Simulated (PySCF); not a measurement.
## Electronic structure of C₂H₆Cl₃GaTe (Ga(TeMe2)Cl3) in real space

Input file:

```
{"job": {"kind": "uv", "xc": "CAM-B3LYP", "basis": "def2-SVPD", "ip": true, "nstates": 15}, "charge": 0, "multiplicity": 1}
Ga     0.556771     0.803214    -1.838061
Te     0.641778     0.768927     0.866714
C      1.035526    -1.332184     1.012481
C     -1.492702     0.594606     0.951028
H      0.452311    -1.829990     0.226548
H      0.761717    -1.683395     2.014733
H      2.109597    -1.474548     0.836223
H     -1.782647    -0.215384     0.269106
H     -1.807784     0.399277     1.982767
H     -1.895470     1.548876     0.587194
Cl     2.603345     0.771117    -2.517026
Cl    -0.577729     2.621897    -2.157878
Cl    -0.574094    -1.024524    -2.211629
```

Command:

```sh
OMP_NUM_THREADS=1 python probes_run.py task.json out
```

Geometry: PBE0-D3(BJ)/def2-SVP; core potentials replace the inner electrons of Te.

The calculation used CAM-B3LYP/def2-SVPD, SCF density, gas phase, scalar-relativistic core potentials on the heavy atoms in PySCF.

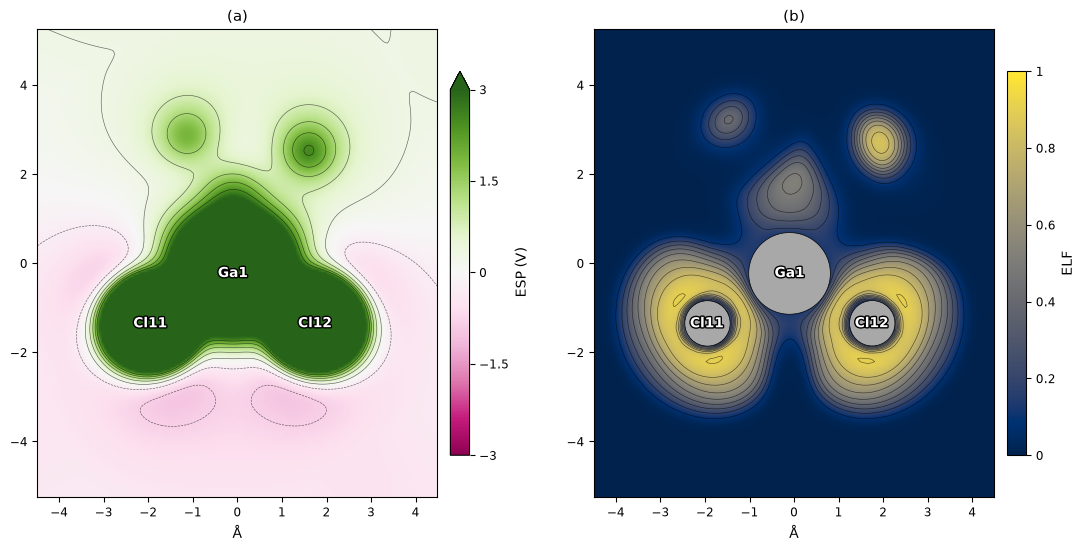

Figure 1. (a) molecular electrostatic potential; (b) ELF on the plane of atoms Cl11, Ga1 and Cl12. Grey discs cover the atomic cores in the ELF map.

Question: Read the bonding off the picture.

Answer:
- Atoms in the plane: Ga and Cl.
- Ga–Cl (2.16 Å): the ELF peaks at about 0.85 in the valence shell of Cl, 0.8 Å from its nucleus, and is about 0.60 at the midpoint.
- The ELF also peaks beside Cl12 and Cl11, away from the bonds: lone-pair regions.
- In this plane, outside the dense part of the molecule, the potential is most negative (−1.0 V) near Cl11.

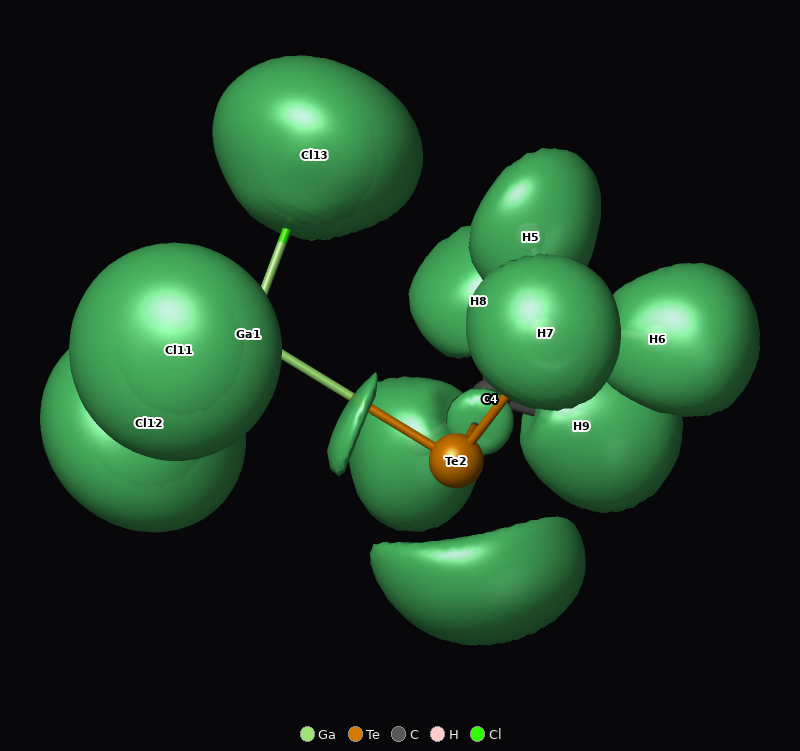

Figure 2. Isosurface of the electron localisation function at 0.8 (green), seen from one side. Core shells and regions of very low density are left out.

Question: What do the ELF domains correspond to?

Answer: At this value the surface marks out two regions between bonded C–Te atoms (shared pairs), six regions around hydrogen nuclei, one region on Te in which the atom's valence shell and bonds are merged, one lobe on Te, pointing away from the bonds (lone pairs) and three regions wrapped around Cl (the valence shell of each).


C–Te (2.14 Å): the ELF peaks at about 0.90 between the atoms (a covalent bond).

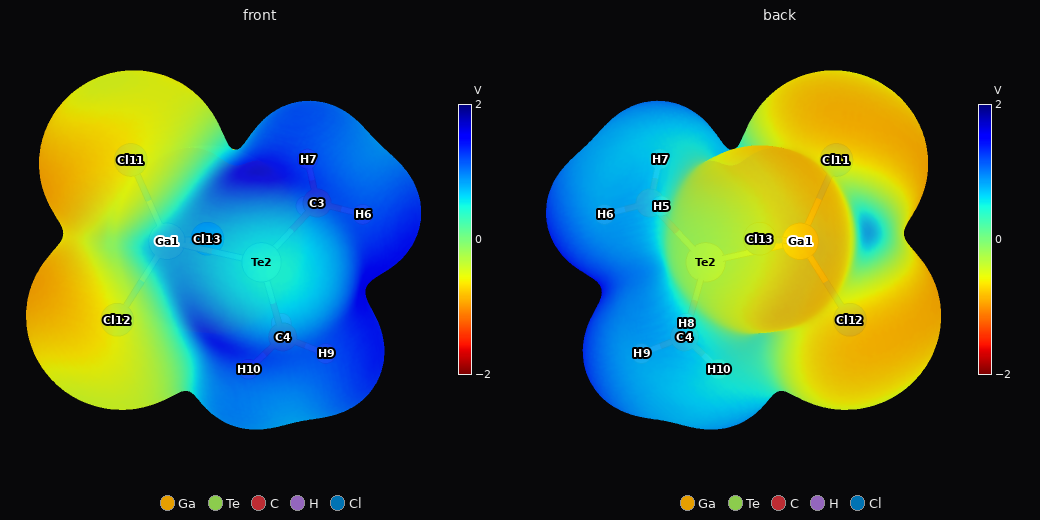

Figure 3. The molecular electrostatic potential painted on the density surface at 0.001 e/bohr³, seen from the front and from behind; red is negative and blue positive.

Question: Which sites attract a positive test charge, and which a negative one?

Answer: A positive charge is drawn to the negative regions and a negative charge to the positive ones. The most negative region (about −0.9 V) lies over Cl11 and Cl12, the most positive (about +1.6 V) over Te2, C4, H6 and H9.

Question: What dipole moment does the calculation give?

Answer: Its dipole moment is 6.93 D.

Time and hardware: the TDDFT CAM-B3LYP/def2-SVPD run behind this (13 atoms in its input) needed 9 min (wall time) on one thread of Intel Xeon Platinum 8259CL, with a peak memory of 1.6 GiB. The host was shared, so the time is rough.
